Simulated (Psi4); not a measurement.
Single-point calculation of SiBrCl₃

The run: single-point calculation of SiBrCl₃. Method and program: PBE/cc-pVDZ, RKS (Psi4 1.11).

The geometry comes from this level: PBE0-D4/def2-TZVP.

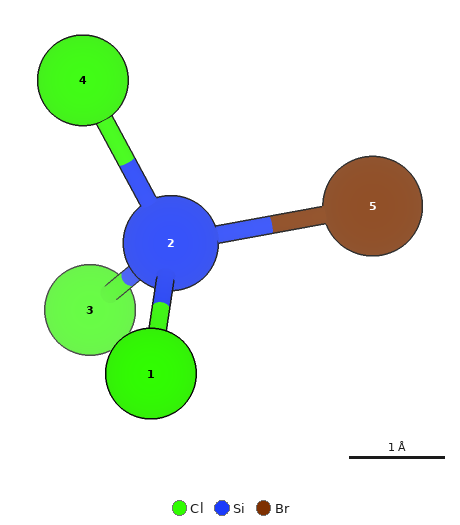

*The structure (ball-and-stick view, seen at a tilt; atoms are numbered from 1 in the order of the input).*

## Input (brcl3si.json)
```
{
 "schema_name": "qcschema_input",
 "schema_version": 1,
 "molecule": {
  "schema_name": "qcschema_molecule",
  "schema_version": 2,
  "symbols": ["Cl", "Si", "Cl", "Cl", "Br"],
  "geometry": [-1.61174741, -0.41139338, 3.44232511, 0.00642507, -0.08050233, -0.00604712, 3.19458201, -2.1886808, -0.11187179, -2.42962088, -1.34113863, -2.66980507, 0.9342806, 3.88225335, -0.73302476],
  "molecular_charge": 0,
  "molecular_multiplicity": 1,
  "fix_symmetry": "c1"
 },
 "driver": "energy",
 "model": {
  "method": "pbe",
  "basis": "cc-pVDZ"
 },
 "keywords": {
  "puream": true,
  "e_convergence": 1e-09,
  "d_convergence": 1e-08,
  "scf_type": "pk",
  "dft_radial_points": 99,
  "dft_spherical_points": 590,
  "scf_properties": ["DIPOLE", "LOWDIN_CHARGES", "WIBERG_LOWDIN_INDICES"]
 }
}
```

Launched with:
```bash
psi4 --qcschema brcl3si.json -n 1 --memory 1600MB
```

## Log
```
Psi4 1.11 release

   => Loading Basis Set <=

    Name: CC-PVDZ
    Role: ORBITAL
    Keyword: BASIS

         ---------------------------------------------------------
                                   SCF
                              RKS Reference
                        1 Threads,   1525 MiB Core
         ---------------------------------------------------------

  ==> Geometry <==

    Molecular point group: c1
    Full point group: C1

    Geometry (in Bohr), charge = 0, multiplicity = 1:

       Center              X                  Y                   Z               Mass
    ------------   -----------------  -----------------  -----------------  -----------------
         CL          -1.820907465285    -1.196604200654     3.607178101454    34.968852682000
         SI          -0.202734985285    -0.865713150654     0.158805871454    27.976926534650
         CL           2.985421954715    -2.973891620654     0.052981201454    34.968852682000
         CL          -2.638780935285    -2.126349450654    -2.504952078546    34.968852682000
         BR           0.725120544715     3.097042529346    -0.568171768546    78.918337600000

  Running in c1 symmetry.

  Rotational constants: A =      0.04426  B =      0.02966  C =      0.02966 [cm^-1]
  Rotational constants: A =   1327.00314  B =    889.11902  C =    889.10496 [MHz]
  Nuclear repulsion =  718.568526642206621

  Charge       = 0
  Multiplicity = 1
  Electrons    = 100
  Nalpha       = 50
  Nbeta        = 50

  ==> Algorithm <==

  SCF Algorithm Type is PK.
  DIIS enabled.
  MOM disabled.
  Fractional occupation disabled.
  Guess Type is SAD.
  Energy threshold   = 1.00e-09
  Density threshold  = 1.00e-08
  Integral threshold = 1.00e-12

  ==> Primary Basis <==

  Basis Set: CC-PVDZ
    Blend: CC-PVDZ
    Number of shells: 43
    Number of basis functions: 99
    Number of Cartesian functions: 105
    Spherical Harmonics?: true
    Max angular momentum: 2

  ==> DFT Potential <==

   => LibXC <=

    Version 7.1.2

   => Composite Functional: PBE <=

    PBE GGA Exchange-Correlation Functional

    Deriv               =              1
    GGA                 =           TRUE
    Meta                =          FALSE

    Exchange Hybrid     =          FALSE
    MP2 Hybrid          =          FALSE

   => Exchange Functionals <=

    1.0000     XC_GGA_X_PBE

   => Correlation Functionals <=

    1.0000     XC_GGA_C_PBE

   => LibXC Density Thresholds  <==

    XC_GGA_C_PBE:  1.00E-12
    XC_GGA_X_PBE:  1.00E-15

   => Molecular Quadrature <=

    Radial Scheme          =       TREUTLER
    Pruning Scheme         =           NONE
    Nuclear Scheme         =       TREUTLER

    Blocking Scheme        =         OCTREE
    BS radius alpha        =              1
    Pruning alpha          =              1
    Radial Points          =             99
    Spherical Points       =            590
    Total Points           =         267504
    Total Blocks           =           2079
    Max Points             =            256
    Max Functions          =             99
    Weights Tolerance      =       1.00E-15

  ==> Integral Setup <==

  Using in-core PK algorithm.
   Calculation information:
      Number of atoms:                   5
      Number of AO shells:              43
      Number of primitives:            290
      Number of atomic orbitals:       105
      Number of basis functions:        99

      Integral cutoff                 1.00e-12
      Number of threads:                 1

  Performing in-core PK
  Using 24507450 doubles for integral storage.
  We computed 403369 shell quartets total.
  Whereas there are 447931 unique shell quartets.

  ==> DiskJK: Disk-Based J/K Matrices <==

    J tasked:                  Yes
    K tasked:                   No
    wK tasked:                  No
    Memory [MiB]:              732
    Schwarz Cutoff:          1E-12

  Cached 50.0% of DFT collocation blocks in 0.316 [GiB].

  Minimum eigenvalue in the overlap matrix is 1.0272335460E-02.
  Reciprocal condition number of the overlap matrix is 3.0108340668E-03.
    Using symmetric orthogonalization.

  ==> Pre-Iterations <==

  SCF Guess: Superposition of Atomic Densities via on-the-fly atomic UHF (no occupation information).

   -------------------------
    Irrep   Nso     Nmo
   -------------------------
     A         99      99
   -------------------------
    Total      99      99
   -------------------------

  ==> Iterations <==

                        Total Energy        Delta E     RMS |[F,P]|

   @RKS iter SAD: -4242.26474856913137   -4.24226e+03   0.00000e+00
   @RKS iter   1: -4243.13353102717701   -8.68782e-01   6.96152e-03 DIIS/ADIIS
   @RKS iter   2: -4243.15651936090399   -2.29883e-02   6.08585e-03 DIIS/ADIIS
   @RKS iter   3: -4243.31721700045819   -1.60698e-01   1.04310e-03 DIIS/ADIIS
   @RKS iter   4: -4243.32552766218669   -8.31066e-03   1.98978e-04 DIIS/ADIIS
   @RKS iter   5: -4243.32571090636065   -1.83244e-04   7.36178e-05 DIIS
   @RKS iter   6: -4243.32573394153223   -2.30352e-05   3.79192e-05 DIIS
   @RKS iter   7: -4243.32574229978309   -8.35825e-06   2.01361e-06 DIIS
   @RKS iter   8: -4243.32574232823481   -2.84517e-08   3.99455e-07 DIIS
   @RKS iter   9: -4243.32574232913703   -9.02219e-10   5.42861e-08 DIIS
   @RKS iter  10: -4243.32574232915249   -1.54614e-11   7.56578e-09 DIIS
  Energy and wave function converged.

  ==> Post-Iterations <==

   Electrons on quadrature grid:
      Ntotal   =  100.0000001825 ; deviation = 1.825e-07

    Orbital Energies [Eh]
    ---------------------

    Doubly Occupied:

       1A   -481.049118     2A   -100.698022     3A   -100.698019
       4A   -100.698014     5A    -65.568891     6A    -61.860819
       7A    -55.775235     8A    -55.772557     9A    -55.772557
      10A     -9.200590    11A     -9.200539    12A     -9.200533
      13A     -8.447247    14A     -7.022779    15A     -7.022774
      16A     -7.022768    17A     -7.014956    18A     -7.014955
      19A     -7.014947    20A     -7.014945    21A     -7.014943
      22A     -7.014936    23A     -6.322944    24A     -6.313112
      25A     -6.313112    26A     -5.189744    27A     -3.601712
      28A     -3.601712    29A     -3.601520    30A     -2.521641
      31A     -2.518928    32A     -2.518928    33A     -2.511585
      34A     -2.511584    35A     -0.815373    36A     -0.773920
      37A     -0.773912    38A     -0.735270    39A     -0.502980
      40A     -0.406120    41A     -0.406115    42A     -0.395828
      43A     -0.330351    44A     -0.330348    45A     -0.316851
      46A     -0.315888    47A     -0.315885    48A     -0.294078
      49A     -0.280062    50A     -0.280060

    Virtual:

      51A     -0.065457    52A     -0.006341    53A     -0.006070
      54A     -0.006063    55A      0.176834    56A      0.200211
      57A      0.205829    58A      0.205832    59A      0.215849
      60A      0.215852    61A      0.298954    62A      0.306936
      63A      0.306939    64A      0.438976    65A      0.450998
      66A      0.450999    67A      0.478931    68A      0.478933
      69A      0.487156    70A      0.488704    71A      0.488706
      72A      0.522363    73A      0.522367    74A      0.543200
      75A      0.583812    76A      0.600413    77A      0.600419
      78A      0.621249    79A      0.638380    80A      0.638381
      81A      0.639807    82A      0.650667    83A      0.650673
      84A      0.681041    85A      0.692800    86A      0.692803
      87A      0.732175    88A      0.743397    89A      0.743406
      90A      0.788211    91A      0.899909    92A      0.899922
      93A      0.911983    94A      0.939699    95A      0.939701
      96A      1.069305    97A      1.227922    98A      1.227933
      99A      1.253181

    Final Occupation by Irrep:
              A
    DOCC [    50 ]
    NA   [    50 ]
    NB   [    50 ]

  @RKS Final Energy: -4243.32574232915249

   => Energetics <=

    Nuclear Repulsion Energy =            718.5685266422066206
    One-Electron Energy =               -7322.2040874600907046
    Two-Electron Energy =                2556.3113702469390773
    DFT Exchange-Correlation Energy =    -196.0015517582073983
    Empirical Dispersion Energy =           0.0000000000000000
    VV10 Nonlocal Energy =                  0.0000000000000000
    Total Energy =                      -4243.3257423291524901

Computation Completed

Properties will be evaluated at   0.000000,   0.000000,   0.000000 [a0]

Properties computed using the SCF density matrix

 Multipole Moments:

 ------------------------------------------------------------------------------------
     Multipole            Electronic (a.u.)      Nuclear  (a.u.)        Total (a.u.)
 ------------------------------------------------------------------------------------

 L = 1.  Multiply by 2.5417464519 to convert [e a0] to [Debye]
 Dipole X            :          2.5376210           -2.5216003            0.0160207
 Dipole Y            :         10.8388296          -10.7698652            0.0689644
 Dipole Z            :         -1.9884603            1.9757931           -0.0126671
 Magnitude           :                                                    0.0719250

 ------------------------------------------------------------------------------------
  Lowdin Charges: (a.u.)
   Center  Symbol    Alpha    Beta     Spin     Total
       1    CL     8.46440  8.46440  0.00000  0.07120
       2    SI     7.14614  7.14614  0.00000 -0.29229
       3    CL     8.46442  8.46442  0.00000  0.07116
       4    CL     8.46439  8.46439  0.00000  0.07121
       5    BR    17.46065 17.46065  0.00000  0.07871

  Total alpha = 50.00000, Total beta = 50.00000, Total charge = -0.00000

  Wiberg Bond Indices using Orthogonal Lowdin Orbitals:

  Irrep: 1 Size: 5 x 5

                 1                   2                   3                   4                   5

    1     0.00000000000000     1.52585048091636     0.05996261761354     0.05996280895039     0.06602016230966
    2     1.52585048091636     0.00000000000000     1.52577635379700     1.52586622787773     1.47297754320306
    3     0.05996261761354     1.52577635379700     0.00000000000000     0.05995992594528     0.06602186165374
    4     0.05996280895039     1.52586622787773     0.05995992594528     0.00000000000000     0.06602157500604
    5     0.06602016230966     1.47297754320306     0.06602186165374     0.06602157500604     0.00000000000000

  Atomic Valences:

 #  #
 Irrep: 1
      1:    1.711796069789956
      2:    6.050470605794144
      3:    1.711720759009556
      4:    1.711810537779438
      5:    1.671041142172497

	total time  =         50 seconds =       0.83 minutes

    Psi4 run time: 0:00:50.27
```

## File result.json
```
{
 "driver": "energy",
 "model": {
  "method": "pbe",
  "basis": "cc-pVDZ"
 },
 "success": true,
 "return_result": -4243.3257423291525,
 "properties": {
  "calcinfo_nbasis": 99,
  "calcinfo_nmo": 99,
  "calcinfo_nalpha": 50,
  "calcinfo_nbeta": 50,
  "calcinfo_natom": 5,
  "nuclear_repulsion_energy": 718.5685266422066,
  "return_energy": -4243.3257423291525,
  "scf_one_electron_energy": -7322.204087460091,
  "scf_two_electron_energy": 2556.311370246939,
  "scf_xc_energy": -196.0015517582074,
  "scf_dipole_moment": [0.016020653294006593, 0.0689643728339675, -0.012667135376195127],
  "scf_total_energy": -4243.3257423291525,
  "scf_iterations": 10
 }
}
```

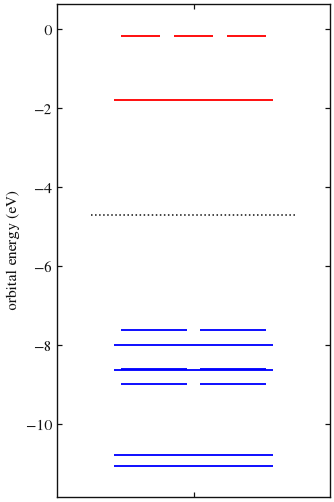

*Orbital energies near the frontier; the dotted line parts filled from empty levels, and levels within 0.02 eV of each other stand side by side.*

Highest filled −7.62 eV, lowest empty −1.78 eV, 5.84 eV apart.

## Summary

| quantity | value |
| --- | --- |
| outcome | converged |
| total energy | −4243.325742 hartree |
| basis functions | 99 |
| HOMO | −7.62 eV |
| LUMO | −1.78 eV |
| dipole moment | 0.18 D |
| hardware | 1 thread of Intel Xeon (Granite Rapids), 16 GiB of memory available, shared host |
| wall time | 51 s |
| peak memory | 0.95 GiB |
